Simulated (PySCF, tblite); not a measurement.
# C₆H₆NSe radical: geometry, infrared bands and EPR parameters

Aim: predict the infrared bands and EPR parameters of C₆H₆NSe radical (`C=CCc1[c]cn[se]1`).

The runs use tblite 0.8.0 and PySCF 2.14.0, with density-fitted response routines of our own; the level of theory stands in each step. All values are computed, except where a source is named. Atoms are numbered from 0 throughout.

**1. Starting geometry**

14 atoms, charge 0, multiplicity 2; geometry from: force field or distance geometry start.

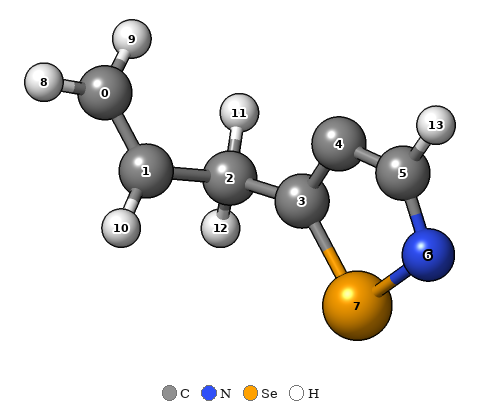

As it starts; carbon grey, nitrogen blue, selenium orange, hydrogen white, atoms numbered.

**2. Optimising the geometry with GFN2-xTB**

Job settings and geometry (Å):

```
{"job": {"kind": "relax", "xc": "GFN2-xTB", "basis": "xTB"}, "charge": 0, "multiplicity": 2}
C     -2.390200     0.572200     0.311700
C     -1.459600    -0.348400     0.560500
C     -0.633200    -0.828900    -0.602100
C      0.780800    -0.474600    -0.276000
C      1.287600     0.759600    -0.341900
C      2.566200     0.936400    -0.022200
N      3.302600    -0.051300     0.362400
Se     2.151800    -1.504700     0.308200
H     -3.029000     0.972600     1.102400
H     -2.520400     0.920900    -0.694700
H     -1.290100    -0.740200     1.571000
H     -1.010600    -0.297700    -1.490000
H     -0.781200    -1.897900    -0.727800
H      3.024700     1.981600    -0.083600
```

Started as:

```
> OMP_NUM_THREADS=1 python probes_run.py task.json out
```

The driver reads the jobs from task.json and runs them one after another.

What it wrote:

```text
step      E/eV     max force
  0    -594.03384    4.861
  1    -594.31922    1.345
  2    -594.38694    0.643
  3    -594.42513    0.531
  4    -594.43724    0.352
  5    -594.44993    0.328
  6    -594.46724    0.339
  7    -594.47747    0.272
  8    -594.48518    0.194
  9    -594.49059    0.232
 10    -594.49737    0.267
 11    -594.50513    0.250
 12    -594.51269    0.218
 13    -594.51767    0.159
 14    -594.52005    0.144
 15    -594.52116    0.098
 16    -594.52184    0.062
 17    -594.52221    0.046
 18    -594.52241    0.040
 19    -594.52259    0.038
 20    -594.52277    0.040
 21    -594.52295    0.036
 22    -594.52308    0.031
 23    -594.52318    0.028
 24    -594.52327    0.027
 25    -594.52335    0.028
 26    -594.52343    0.019
 27    -594.52351    0.020
 28    -594.52357    0.025
 29    -594.52366    0.034
 30    -594.52378    0.033
 31    -594.52393    0.040
 32    -594.52408    0.036
 33    -594.52422    0.038
 34    -594.52439    0.037
 35    -594.52458    0.039
 36    -594.52480    0.041
 37    -594.52501    0.037
 38    -594.52522    0.045
 39    -594.52548    0.047
 40    -594.52580    0.053
 41    -594.52611    0.058
 42    -594.52640    0.053
 43    -594.52667    0.045
 44    -594.52695    0.050
 45    -594.52724    0.051
 46    -594.52751    0.036
 47    -594.52771    0.038
 48    -594.52787    0.038
 49    -594.52803    0.035
 50    -594.52821    0.037
 51    -594.52841    0.048
 52    -594.52861    0.040
 53    -594.52878    0.028
 54    -594.52896    0.037
 55    -594.52921    0.062
 56    -594.52960    0.080
 57    -594.53007    0.122
 58    -594.53082    0.118
 59    -594.53188    0.106
 60    -594.53358    0.258
 61    -594.53407    0.237
 62    -594.53591    0.077
 63    -594.53689    0.136
 64    -594.53768    0.120
 65    -594.53871    0.080
 66    -594.53919    0.087
 67    -594.53994    0.053
 68    -594.54036    0.061
 69    -594.54083    0.066
 70    -594.54133    0.096
 71    -594.54234    0.101
 72    -594.54306    0.060
 73    -594.54352    0.054
 74    -594.54369    0.073
 75    -594.54397    0.049
 76    -594.54418    0.044
 77    -594.54442    0.045
 78    -594.54458    0.036
 79    -594.54468    0.034
 80    -594.54476    0.032
 81    -594.54485    0.030
 82    -594.54494    0.026
 83    -594.54503    0.025
 84    -594.54510    0.019
 85    -594.54515    0.019
 86    -594.54522    0.019
 87    -594.54531    0.023
 88    -594.54542    0.021
 89    -594.54552    0.018
 90    -594.54556    0.018
 91    -594.54558    0.008
```

Along the way: (not every step is listed)

```
step  energy from step 0 (eV)  largest force (eV/Å)
   0                   0.0000                4.8606
   1                  -0.2854                1.3451
   2                  -0.3531                0.6434
   3                  -0.3913                0.5307
   4                  -0.4034                0.3516
   5                  -0.4161                0.3279
   6                  -0.4334                0.3392
   7                  -0.4436                0.2722
   8                  -0.4513                0.1945
  15                  -0.4873                0.0977
  22                  -0.4892                0.0311
  29                  -0.4898                0.0337
  36                  -0.4910                0.0414
  43                  -0.4928                0.0448
  50                  -0.4944                0.0371
  57                  -0.4962                0.1223
  64                  -0.5038                0.1199
  71                  -0.5085                0.1008
  78                  -0.5107                0.0355
  85                  -0.5113                0.0190
  86                  -0.5114                0.0191
  87                  -0.5115                0.0232
  88                  -0.5116                0.0212
  89                  -0.5117                0.0179
  90                  -0.5117                0.0177
  91                  -0.5117                0.0079
```

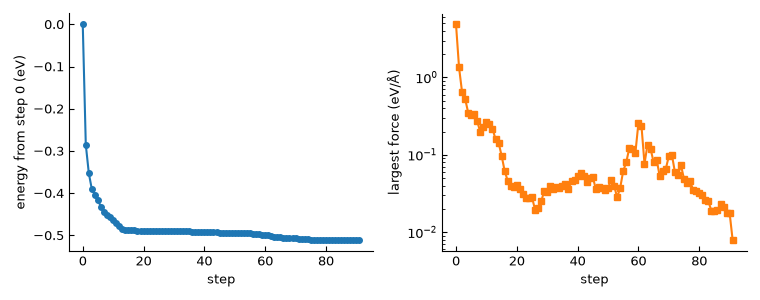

Energy and largest force along the relaxation.

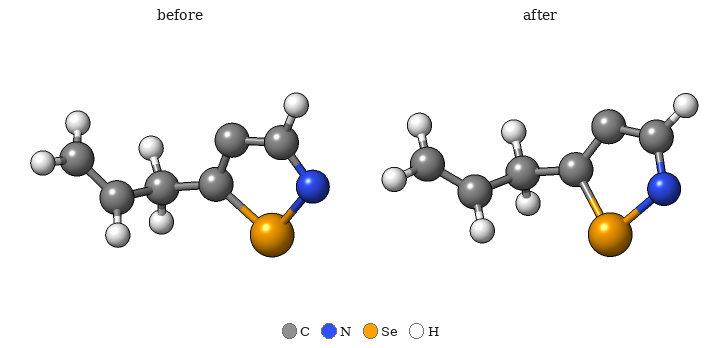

Before and after, at one scale.

Close pairs (by a distance rule), those that changed most:

```
  bond  before (Å)  after (Å)  change (Å)
C3–Se7       1.812      1.933      +0.122
 C4–C5       1.330      1.399      +0.069
C5–H13       1.143      1.077      -0.066
N6–Se7       1.855      1.802      -0.053
 C0–H8       1.093      1.076      -0.016
 C0–C1       1.332      1.318      -0.014
C1–H10       1.097      1.084      -0.013
 C5–N6       1.291      1.301      +0.010
```

The end geometry stands in the next job.

**3. Vibrational analysis with GFN2-xTB**

Job settings and geometry (Å):

```
{"job": {"kind": "ir", "xc": "GFN2-xTB", "basis": "xTB"}, "charge": 0, "multiplicity": 2}
C     -2.627792     0.366160     0.443632
C     -1.536488    -0.371612     0.485780
C     -0.615456    -0.593582    -0.679194
C      0.782604    -0.225374    -0.325999
C      1.596827     0.724607    -0.775342
C      2.872073     0.839160    -0.211855
N      3.153025    -0.013209     0.729636
Se     1.784637    -1.140926     1.050619
H     -3.260778     0.492629     1.304982
H     -2.939770     0.870581    -0.456312
H     -1.236237    -0.868044     1.401784
H     -0.936142     0.002855    -1.535581
H     -0.649389    -1.652257    -0.960012
H      3.612207     1.568537    -0.494304
```

What it wrote:

```text
mode    cm-1     km/mol
  1      26.1      0.28
  2      55.7      0.03
  3     133.6      0.52
  4     215.2      1.02
  5     288.5      1.75
  6     364.9      1.55
  7     408.7      2.49
  8     451.4     10.25
  9     470.0      9.87
 10     510.4      8.80
 11     582.6     12.06
 12     645.0     26.66
 13     761.7     16.49
 14     820.2      3.10
 15     893.3     13.60
 16     914.2      2.65
 17     928.1      7.19
 18     998.7     62.03
 19    1019.0     19.91
 20    1103.6      9.69
 21    1149.3      3.43
 22    1170.9      6.99
 23    1251.9      1.20
 24    1267.7      9.48
 25    1296.7      2.35
 26    1408.5     77.34
 27    1411.0      1.08
 28    1441.4      4.57
 29    1578.7     21.29
 30    1719.9     14.65
 31    2924.3     16.51
 32    2986.6     12.43
 33    3031.9     39.47
 34    3101.1     19.77
 35    3104.0     10.93
 36    3129.8     33.12
```

The strongest bands and the atoms that carry them (share of the mass-weighted mode):

```
cm⁻¹  km/mol                                atoms
 645    26.7   N6 23 %, C1 18 %, H8 13 %, C3 11 %
 999    62.0  C2 27 %, C4 17 %, C3 14 %, H12 13 %
1019    19.9                    H10 46 %, H9 38 %
1408    77.3                     C5 52 %, N6 36 %
1579    21.3                     C3 52 %, C4 39 %
3032    39.5                             H10 91 %
3101    19.8                     H9 71 %, H8 24 %
3130    33.1                     H8 68 %, H9 21 %
```

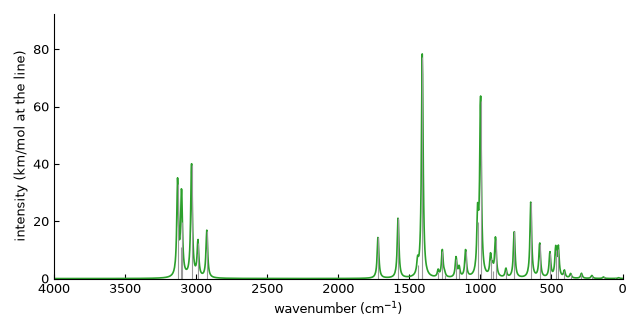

The infrared spectrum from these modes, unscaled. Lines are broadened to a width of 14 cm⁻¹ (Lorentzian).

**4. g tensor and hyperfine couplings: B3LYP/def2-TZVP-core+pcH-1**

Same as in step 3 but for these lines:

```diff
@@ -1,2 +1,2 @@
-{"job": {"kind": "ir", "xc": "GFN2-xTB", "basis": "xTB"}, "charge": 0, "multiplicity": 2}
+{"job": {"kind": "epr", "basis": "pcH-1"}, "charge": 0, "multiplicity": 2}
 C     -2.627792     0.366160     0.443632
```

Level: UKS B3LYP, def2-TZVP-core on Se, pcH-1 on C H N, non-relativistic, mean-field spin-orbit, GIAO.

What it wrote:

```text
UKS, coarse grid
  cycle   1  E = -2688.39599553  |g| = 1.50e+00
  cycle   2  E = -2688.28865659  |g| = 8.58e-01
  cycle   3  E = -2688.25188585  |g| = 7.31e-01
  cycle   4  E = -2688.46450494  |g| = 2.28e-01
  cycle   5  E = -2688.48850435  |g| = 6.86e-02
  cycle   6  E = -2688.49008540  |g| = 4.12e-02
  cycle   7  E = -2688.49105731  |g| = 1.16e-02
  cycle   8  E = -2688.49111888  |g| = 3.66e-03
  cycle   9  E = -2688.49113159  |g| = 1.73e-03
  cycle  10  E = -2688.49113338  |g| = 7.54e-04
UKS, final grid
  cycle   1  E = -2688.49114161  |g| = 1.01e-03
  cycle   2  E = -2688.49114072  |g| = 1.86e-03
  cycle   3  E = -2688.49114245  |g| = 3.05e-04
  cycle   4  E = -2688.49114253  |g| = 2.35e-04
  cycle   5  E = -2688.49114267  |g| = 1.04e-04
  cycle   6  E = -2688.49114268  |g| = 4.74e-05
  cycle   7  E = -2688.49114268  |g| = 2.11e-05
E = -2688.49114268 Eh   <S^2> = 0.7582 (exact 0.7500)
g shifts (ppm)      1          2          3
  rmc          -178       -178       -178
  gc             56         36         21
  oz_so      -19146      -6948       4990
  total      -19268      -7085       4839
hyperfine (MHz)  atom isotope    a_iso     a_fc   dipolar eigenvalues
    0   13C       0.00       0.00     -0.34     -0.11      0.45
    1   13C      -3.64      -3.64     -0.50      0.02      0.48
    2   13C      16.18      16.21     -1.95     -1.72      3.67
    3   13C      50.87      50.97    -13.35     -3.27     16.62
    4   13C     364.66     366.83    -73.83    -58.41    132.24
    5   13C      46.74      46.45     -9.37     -3.27     12.64
    6   14N      -0.10       0.04     -3.77     -2.08      5.85
    7  77Se      22.17      21.74    -76.32    -67.10    143.42
    8    1H      -0.17      -0.17     -0.49     -0.46      0.95
    9    1H       0.10       0.10     -0.81     -0.66      1.47
   10    1H       0.65       0.65     -1.14     -0.73      1.87
   11    1H      -3.72      -3.71     -3.91     -2.75      6.65
   12    1H      -5.90      -5.88     -1.73     -1.52      3.26
   13    1H       2.71       2.70     -6.08     -4.22     10.29
```

Wall time 3.1 min (1 thread of Arm Neoverse V2, shared host); peak memory 1.3 GiB.

Principal g values 1.98305, 1.99523, 2.00716; g(iso) = 1.99515, against 2.00232 for a free electron.

Mean a(iso) over the nuclei that a row names, and the largest dipolar term of the row (other rows stand at the frozen geometry):

```
  nuclei  isotope  a(iso) (MHz)  a(iso) (G, at g = 2.0023)  largest dipolar term (MHz)
      C4      13C         364.7                      130.1                       132.2
      C3      13C          50.9                       18.2                        16.6
      C5      13C          46.7                       16.7                        12.6
     Se7     77Se          22.2                        7.9                       143.4
      C2      13C          16.2                        5.8                         3.7
H11, H12       1H          -4.8                       -1.7                         6.7
      C1      13C          -3.6                       -1.3                        -0.5
     H13       1H           2.7                        1.0                        10.3
     H10       1H           0.6                        0.2                         1.9
      H8       1H          -0.2                       -0.1                         0.9
      N6      14N          -0.1                        0.0                         5.9
      H9       1H           0.1                        0.0                         1.5
      C0      13C           0.0                        0.0                         0.4
```

Mulliken spin populations:

C0 0.00; C1 0.00; C2 0.01; C3 -0.12; C4 0.93; C5 -0.02; N6 0.07; Se7 0.14; H8 0.00; H9 0.00; H10 0.00; H11 0.00; H12 0.00; H13 0.00

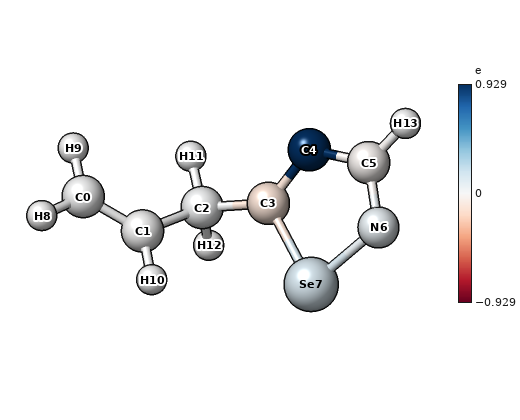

Mulliken spin populations, as colours on the atoms.

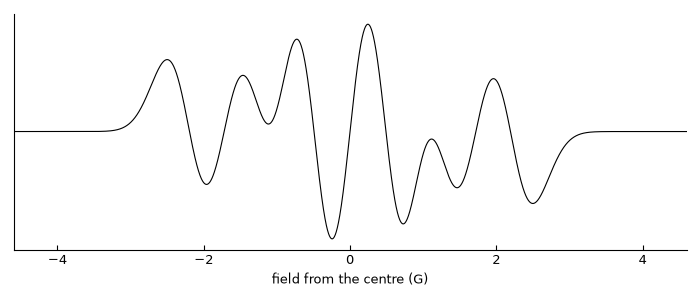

First-order isotropic spectrum (first derivative, main isotopes with spin only, couplings over 0.8 MHz, Gaussian width 0.3 G; couplings of the frozen geometry, rotation of groups not averaged beyond the rows shown).

Orbitals, density, ELF and potential are computed afterwards from the orbital file.

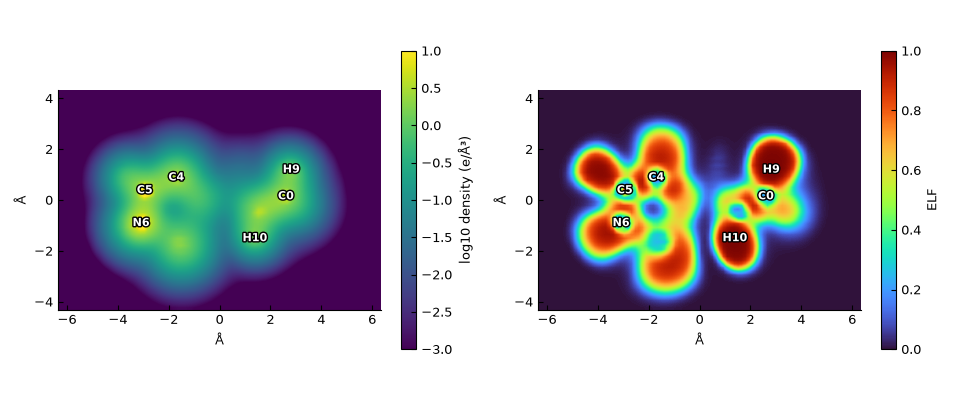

Density (left) and ELF (right) in a plane through or near 6 of the atoms.

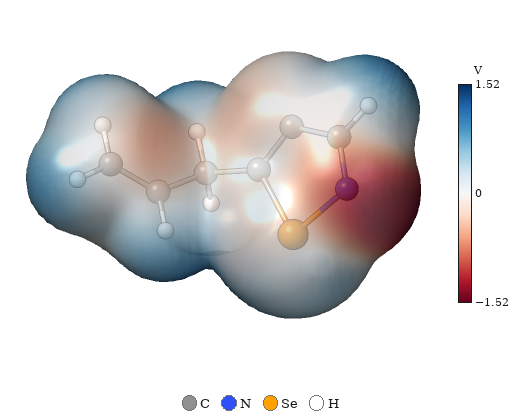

The potential that a unit positive charge feels on the 0.002 e/bohr³ surface, from -1.52 V near N6 to 1.29 V near H10.

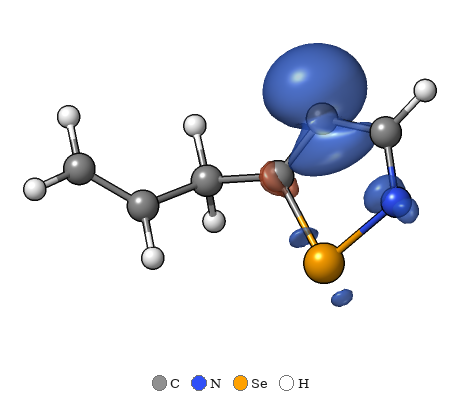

Spin density at ±0.05 e/Å³ (alpha excess blue, beta excess red).

**5. Outcome**

```
                                 quantity                 value
strongest single infrared mode (GFN2-xTB)  1408 cm⁻¹, 77 km/mol
             zero-point energy (GFN2-xTB)         62.3 kcal/mol
                           g(iso) (B3LYP)               1.99515
                                     ⟨S²⟩    0.758 (exact 0.75)
       largest a(iso) (averaged by class)  13C on C4, 364.7 MHz
    surface potential, least and greatest    -1.52 V and 1.29 V
```

What this shows: The optimisation took 91 steps and gained 0.512 eV; among the close pairs (by a distance rule), C3–Se7 changed most, from 1.812 to 1.933 Å. All 36 modes are real, so the xTB geometry is a minimum. Unscaled tight-binding wavenumbers are off by several per cent, some by more. Its intensities can rank the bands wrongly. C4 carries the largest spin population, 0.93 e. The isotropic g lies 7.2 ppt below the free-electron value. The hyperfine terms hold no scalar relativity, which the heavier nuclei need.
